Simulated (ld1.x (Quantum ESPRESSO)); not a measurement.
**Pseudopotential generation, with input and output: Rh**

Rhodium (Rh, Z = 45), core [Kr], reference valence 4d8 5s0.5 5p0.5, valence charge 9. Level asked for: PAW potential, Wu–Cohen, scalar-relativistic, made with ld1.x (Quantum ESPRESSO) 7.5.

**Input**
```
 &input
   title='Rh', zed=45., rel=1, dft='WC', iswitch=3,
   config='[Kr] 4d8 4f-2 5s0.5 5p0.5',
   nld=4, rlderiv=4.00, eminld=-3.0, emaxld=5.0, deld=0.02
 /
 &inputp
   pseudotype=3, lpaw=.true., tm=.true., lloc=-1, rcloc=1.35,
   nlcc=.false.,
   which_augfun='BESSEL', rmatch_augfun=0.75,
   file_pseudopw='Rh.UPF', file_wfcaegen='ae.wfc', file_wfcncgen='nc.wfc', file_beta='beta', file_chi='chi', file_wfcusgen='us.wfc'
 /
8
5S  1  0   0.50   0.00  1.80  2.35  0.0
5S  1  0   0.00   1.00  1.80  2.35  0.0
5P  2  1   0.50   0.00  2.95  3.70  0.0
5P  2  1   0.00   3.00  2.95  3.70  0.0
4D  3  2   8.00   0.00  1.00  1.35  0.0
4D  3  2   0.00   0.10  1.00  1.35  0.0
4F  4  3  -2.00  -0.10  2.40  3.15  0.0
4F  4  3  -2.00   1.40  2.40  3.15  0.0
 &test
   configts(1)='4d8 5s0.5 5p0.5'
 /
```

Hardware: 1 CPU thread, shared host.

Command:
```bash
ld1.x < Rh.in > Rh.out
```

**Output**
```
     Program LD1 v.7.5
     --------------------------- All-electron run ----------------------------

     Rh
     scalar relativistic calculation

     atomic number is 45.00
     dft =WC   lsd =0 sic =0 latt =0  beta=0.20 tr2=1.0E-14
     Exchange-correlation= WC
                           (   1   4  11   4   0   0   0)
     mesh =1233 r(mesh) =  98.82371 a.u. xmin = -7.00 dx = 0.01250
     1 Ry =  13.60569312 eV, c = 137.03599908

     n l     nl                  e(Ry)          e(Ha)          e(eV)
     1 0     1S 1( 2.00)     -1693.1403      -846.5701    -23036.3469
     2 0     2S 1( 2.00)      -245.5168      -122.7584     -3340.4259
     2 1     2P 1( 6.00)      -220.0904      -110.0452     -2994.4827
     3 0     3S 1( 2.00)       -43.9124       -21.9562      -597.4580
     3 1     3P 1( 6.00)       -35.5518       -17.7759      -483.7072
     4 0     4S 1( 2.00)        -6.1300        -3.0650       -83.4029
     4 1     4P 1( 6.00)        -3.7735        -1.8868       -51.3415
     3 2     3D 1(10.00)       -22.1654       -11.0827      -301.5761
     4 2     4D 1( 8.00)        -0.5041        -0.2521        -6.8589
     5 0     5S 1( 0.50)        -0.3638        -0.1819        -4.9497
     5 1     5P 1( 0.50)        -0.0902        -0.0451        -1.2278

     final scf error:  7.6E-15 reached in  30 iterations

     Etot =   -9566.760642 Ry,   -4783.380321 Ha, -130162.409479 eV

     Ekin =    9907.790056 Ry,    4953.895028 Ha,  134802.351027 eV
     Encl =  -23091.076832 Ry,  -11545.538416 Ha, -314170.105249 eV
     Eh   =    3892.101792 Ry,    1946.050896 Ha,   52954.742583 eV
     Exc  =    -275.575658 Ry,    -137.787829 Ha,   -3749.397840 eV

     normalization and overlap integrals

     s(1S/1S) =  1.000000  <r> =   0.0326  <r2> =    0.0014  r(max) =   0.0211
     s(2S/2S) =  1.000000  <r> =   0.1419  <r2> =    0.0238  r(max) =   0.1201
     s(2P/2P) =  1.000000  <r> =   0.1237  <r2> =    0.0187  r(max) =   0.0959
     s(3S/3S) =  1.000000  <r> =   0.3909  <r2> =    0.1748  r(max) =   0.3520
     s(3P/3P) =  1.000000  <r> =   0.3906  <r2> =    0.1773  r(max) =   0.3433
     s(4S/4S) =  1.000000  <r> =   0.9799  <r2> =    1.0890  r(max) =   0.8766
     s(4P/4P) =  1.000000  <r> =   1.0817  <r2> =    1.3434  r(max) =   0.9449
     s(3D/3D) =  1.000000  <r> =   0.3705  <r2> =    0.1641  r(max) =   0.2918
     s(4D/4D) =  1.000000  <r> =   1.5797  <r2> =    3.1064  r(max) =   1.1541
     s(5S/5S) =  1.000000  <r> =   3.2031  <r2> =   11.8862  r(max) =   2.6008
     s(5P/5P) =  1.000000  <r> =   5.1025  <r2> =   31.6724  r(max) =   3.6908

     ------------------------ End of All-electron run ------------------------

     --------------------- Generating PAW atomic setup --------------------

      Generating local potential from pseudized AE potential:
      Matching radius rcloc =   1.3500

      Local pseudo, rcloc= 1.341 Estimated cut-off energy=    14.02 Ry

      Computing core charge for PAW:

       r > 0.97 : true rho core
       r < 0.97 : rho core = a sin(br)/r    a=  14.03  b=   2.35

      Integrated core pseudo-charge :  10.24
      Wfc-us  5S rcutus= 2.324  Estimated cut-off energy=     7.89 Ry
      Wfc-us  5S rcutus= 2.324  Estimated cut-off energy=     9.86 Ry
      Wfc-us  5P rcutus= 3.737  Estimated cut-off energy=     5.37 Ry
      Wfc-us  5P rcutus= 3.737  Estimated cut-off energy=     6.12 Ry
      Wfc-us  4D rcutus= 1.341  Estimated cut-off energy=    62.69 Ry
      Wfc-us  4D rcutus= 1.341  Estimated cut-off energy=    64.15 Ry
      Wfc-us  4F rcutus= 3.137  Estimated cut-off energy=    14.01 Ry
      Wfc-us  4F rcutus= 3.137  Estimated cut-off energy=    15.59 Ry

     Required augmentation: BESSEL   radius:    0.750000
     Suggested rho cutoff for augmentation: 271.55 Ry

 %%%%%%%%%%%%%%%%%%%%%%%%%%%%%%%%%%%%%%%%%%%%%%%%%%%%%%%%%%%%%%%%%%%%%%%%%%%%%%
     Error in routine new_paw_hamiltonian (1):
     negative rho
 %%%%%%%%%%%%%%%%%%%%%%%%%%%%%%%%%%%%%%%%%%%%%%%%%%%%%%%%%%%%%%%%%%%%%%%%%%%%%%

     stopping ...
```

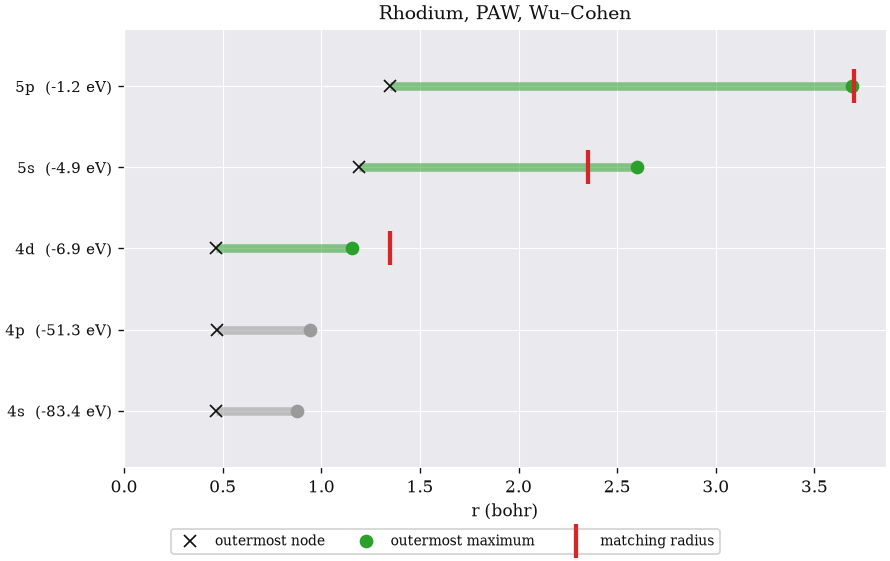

Figure 1. Outer shells of the all-electron reference atom: each bar runs from the outermost node (or the nucleus) to the outermost maximum of u(r); the tick is the radius chosen for the pseudo-wave. Shells without a tick have no pseudo-wave of their own. Levels, nodes and maxima are from ld1.x, scalar-relativistic.

- Radii against the shells: 4d: 1.35 bohr, outside the maximum; 5s: 2.35 bohr, between node and maximum; 5p: 3.70 bohr, outside the maximum.

**What the run reported**

- outcome: ended with an error
- wall time: 0.67 s

**What went wrong**

The generator stopped with the message “new_paw_hamiltonian: negative rho”. In words: the spherical valence density built from the smooth waves and the augmentation charge turned negative at some radius.
